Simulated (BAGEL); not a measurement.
# HF/cc-pVDZ (density fitting with qzvpp-jkfit) run of CH8AlN (Al(NH2Me)H3)

What is the vertical ionisation energy of CH8AlN (Al(NH2Me)H3) at HF/cc-pVDZ (density fitting with qzvpp-jkfit)? 

The results are computed with BAGEL 1.2.2.

## (1) The molecule

CH8AlN has 11 atoms, charge 0, and is taken as a singlet. SMILES: `[H][Al]([H])([H])<-[NH2]C`. Geometry: a GFN2-xTB relaxation, a rough one for these elements and not checked as a minimum.

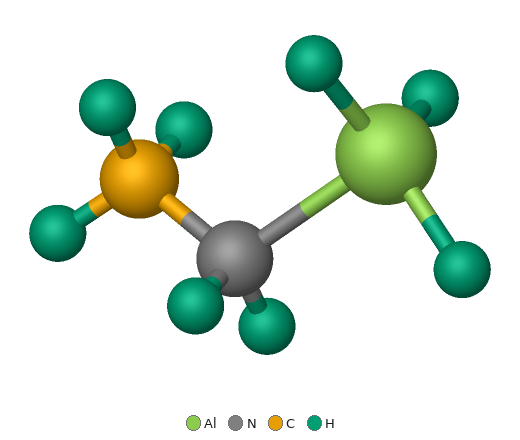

Viewed from a chosen angle; aluminium green, nitrogen grey, carbon amber, hydrogen teal.

## (2) The energy at HF/cc-pVDZ (density fitting with qzvpp-jkfit)

Input file job.json:

```json
{ "bagel" : [

{
  "title" : "molecule",
  "basis" : "cc-pvdz.json",
  "df_basis" : "qzvpp-jkfit",
  "angstrom" : true,
  "geometry" : [
    { "atom" : "Al", "xyz" : [      -0.228910,      -0.372980,      -1.548970 ] },
    { "atom" : "N", "xyz" : [      -0.260040,      -0.444740,       0.494120 ] },
    { "atom" : "C", "xyz" : [       0.423760,       0.704220,       1.085500 ] },
    { "atom" : "H", "xyz" : [       0.174980,      -1.312080,       0.805550 ] },
    { "atom" : "H", "xyz" : [      -1.229600,      -0.476370,       0.806520 ] },
    { "atom" : "H", "xyz" : [       0.415960,       0.684390,       2.178010 ] },
    { "atom" : "H", "xyz" : [       1.452320,       0.716430,       0.729140 ] },
    { "atom" : "H", "xyz" : [      -0.060530,       1.613900,       0.734530 ] },
    { "atom" : "H", "xyz" : [       1.327020,      -0.388720,      -1.766180 ] },
    { "atom" : "H", "xyz" : [      -0.989030,       0.987290,      -1.747500 ] },
    { "atom" : "H", "xyz" : [      -1.025930,      -1.711340,      -1.770740 ] }
  ]
},

{ "title" : "hf", "charge" : 0 },

{ "title" : "print", "file" : "orbitals.molden", "orbitals" : true }

]}
```

The basis set cc-pVDZ is read from a file made from the Basis Set Exchange's data (not shown).

The run is started by

```
$ BAGEL_NUM_THREADS=1 BAGEL job.json > job.out
```

Standard output:

```text
* using 1 threads per process

  ===============================================================
  ===============================================================

  *** Geometry ***

  { "atom" : "Al", "xyz" : [     -0.432577,     -0.704830,     -2.927129 ] },
  { "atom" : "N", "xyz" : [     -0.491404,     -0.840437,      0.933751 ] },
  { "atom" : "C", "xyz" : [      0.800790,      1.330783,      2.051298 ] },
  { "atom" : "H", "xyz" : [      0.330664,     -2.479472,      1.522269 ] },
  { "atom" : "H", "xyz" : [     -2.323607,     -0.900209,      1.524102 ] },
  { "atom" : "H", "xyz" : [      0.786050,      1.293310,      4.115842 ] },
  { "atom" : "H", "xyz" : [      2.744487,      1.353856,      1.377875 ] },
  { "atom" : "H", "xyz" : [     -0.114385,      3.049829,      1.388061 ] },
  { "atom" : "H", "xyz" : [      2.507704,     -0.734574,     -3.337596 ] },
  { "atom" : "H", "xyz" : [     -1.868996,      1.865708,     -3.302296 ] },
  { "atom" : "H", "xyz" : [     -1.938727,     -3.233964,     -3.346214 ] },

  Number of auxiliary basis functions:      424

  Since a DF basis is specified, we compute 2- and 3-index integrals:
    o Being stored without compression. Storage requirement is 0.025 GB

  Number of basis functions:       86
  Number of electrons      :       34

    * METHOD: MOLECULE                             0.18

  *** RHF ***

  === Nuclear Repulsion ===
   114.2742620534

      * DIIS with orbital gradients will be used.

  === RHF iteration (cc-pvdz.json) ===
      0       -338.75688954          0.01394110           0.05
      1       -338.86960202          0.00764930           0.05
      2       -338.89601669          0.00143406           0.05
      3       -338.89754318          0.00021540           0.05
      4       -338.89757045          0.00007129           0.05
      5       -338.89757350          0.00001304           0.05
      6       -338.89757369          0.00000392           0.05
      7       -338.89757371          0.00000088           0.05
      8       -338.89757371          0.00000020           0.05
      9       -338.89757371          0.00000008           0.05
     10       -338.89757371          0.00000002           0.05
     11       -338.89757371          0.00000000           0.05
    * SCF iteration converged.

    * Permanent dipole moment:
           (   -0.044764,    -0.058065,    -2.086921) a.u.

    * METHOD: HF                                   0.72

    * METHOD: PRINT                                0.01

  ===============================================================
```

It took 1.1 s on 1 thread of Arm Neoverse V2, shared host; peak memory 0.1 GiB.

## (3) The doublet cation at the same level

Input file calc.json:

```json
{ "bagel": [

{
  "title": "molecule",
  "basis": "cc-pvdz.json",
  "df_basis": "qzvpp-jkfit",
  "angstrom": true,
  "geometry": [
    { "atom": "Al", "xyz": [      -0.228910,      -0.372980,      -1.548970 ] },
    { "atom": "N", "xyz": [      -0.260040,      -0.444740,       0.494120 ] },
    { "atom": "C", "xyz": [       0.423760,       0.704220,       1.085500 ] },
    { "atom": "H", "xyz": [       0.174980,      -1.312080,       0.805550 ] },
    { "atom": "H", "xyz": [      -1.229600,      -0.476370,       0.806520 ] },
    { "atom": "H", "xyz": [       0.415960,       0.684390,       2.178010 ] },
    { "atom": "H", "xyz": [       1.452320,       0.716430,       0.729140 ] },
    { "atom": "H", "xyz": [      -0.060530,       1.613900,       0.734530 ] },
    { "atom": "H", "xyz": [       1.327020,      -0.388720,      -1.766180 ] },
    { "atom": "H", "xyz": [      -0.989030,       0.987290,      -1.747500 ] },
    { "atom": "H", "xyz": [      -1.025930,      -1.711340,      -1.770740 ] }
  ]
},

{
  "title": "uhf",
  "charge": 1,
  "nopen": 1
},

{
  "title": "print",
  "file": "orbitals.molden",
  "orbitals": true
}

]}
```

The basis set cc-pVDZ is read from a file made from the Basis Set Exchange's data (not shown).

The run is started by

```
$ BAGEL_NUM_THREADS=1 BAGEL calc.json > calc.out
```

Standard output:

```text
* using 1 threads per process

  ===============================================================
  ===============================================================

  *** Geometry ***

  { "atom" : "Al", "xyz" : [     -0.432577,     -0.704830,     -2.927129 ] },
  { "atom" : "N", "xyz" : [     -0.491404,     -0.840437,      0.933751 ] },
  { "atom" : "C", "xyz" : [      0.800790,      1.330783,      2.051298 ] },
  { "atom" : "H", "xyz" : [      0.330664,     -2.479472,      1.522269 ] },
  { "atom" : "H", "xyz" : [     -2.323607,     -0.900209,      1.524102 ] },
  { "atom" : "H", "xyz" : [      0.786050,      1.293310,      4.115842 ] },
  { "atom" : "H", "xyz" : [      2.744487,      1.353856,      1.377875 ] },
  { "atom" : "H", "xyz" : [     -0.114385,      3.049829,      1.388061 ] },
  { "atom" : "H", "xyz" : [      2.507704,     -0.734574,     -3.337596 ] },
  { "atom" : "H", "xyz" : [     -1.868996,      1.865708,     -3.302296 ] },
  { "atom" : "H", "xyz" : [     -1.938727,     -3.233964,     -3.346214 ] },

  Number of auxiliary basis functions:      424

  Since a DF basis is specified, we compute 2- and 3-index integrals:
    o Being stored without compression. Storage requirement is 0.025 GB

  Number of basis functions:       86
  Number of electrons      :       34

    * METHOD: MOLECULE                             0.18

  *** Open-shell HF ***

  === Nuclear Repulsion ===
   114.2742620534

      * DIIS with orbital gradients will be used.

  === UHF iteration (cc-pvdz.json) ===
      0       -338.38467845          0.02647545           0.10
      1       -338.51951754          0.01516364           0.10
      2       -338.54425290          0.00785711           0.10
      3       -338.55328132          0.00170608           0.10
      4       -338.55494756          0.00077983           0.10
      5       -338.55531764          0.00045596           0.10
      6       -338.55551582          0.00014187           0.10
      7       -338.55556292          0.00009284           0.10
      8       -338.55560612          0.00005849           0.10
      9       -338.55562091          0.00005000           0.10
     10       -338.55562884          0.00004495           0.10
     11       -338.55563931          0.00003513           0.10
     12       -338.55564765          0.00002373           0.10
     13       -338.55565142          0.00001553           0.10
     14       -338.55565298          0.00000689           0.10
     15       -338.55565310          0.00000287           0.10
     16       -338.55565312          0.00000187           0.10
     17       -338.55565313          0.00000154           0.10
     18       -338.55565313          0.00000132           0.10
     19       -338.55565313          0.00000098           0.10
     20       -338.55565314          0.00000079           0.10
     21       -338.55565314          0.00000063           0.10
     22       -338.55565314          0.00000026           0.10
     23       -338.55565314          0.00000012           0.10
     24       -338.55565314          0.00000009           0.10
     25       -338.55565314          0.00000008           0.10
     26       -338.55565314          0.00000007           0.10
     27       -338.55565314          0.00000003           0.10
     28       -338.55565314          0.00000003           0.10
     29       -338.55565314          0.00000002           0.10
     30       -338.55565314          0.00000002           0.09
     31       -338.55565314          0.00000001           0.09
    * SCF iteration converged.

    * S^2 (UHF) is 0.7665

    * Permanent dipole moment:
           (    0.814367,     1.370980,     0.048209) a.u.

    * METHOD: UHF                                  3.32

    * METHOD: PRINT                                0.01

  ===============================================================
```

Wall time 3.9 s (1 thread of Arm Neoverse V2, shared host); peak memory 0.1 GiB.

## (4) Outcome

At HF/cc-pVDZ (density fitting with qzvpp-jkfit):

```
                                          quantity          value
                      singlet CH8AlN: total energy  -338.89757 Eh
                     singlet CH8AlN: dipole moment         5.31 D
                       singlet CH8AlN: HOMO energy      -10.54 eV
                       singlet CH8AlN: LUMO energy        3.25 eV
                     singlet CH8AlN: HOMO–LUMO gap       13.79 eV
                      doublet cation: total energy  -338.55565 Eh
                              doublet cation: ⟨S²⟩          0.766
vertical ionisation energy (to the doublet cation)       9.304 eV
```

**Reading.** Removing an electron at fixed nuclei costs 9.30 eV (898 kJ/mol). The negative HOMO energy of the first species, 10.54 eV, lies 1.23 eV above that difference.
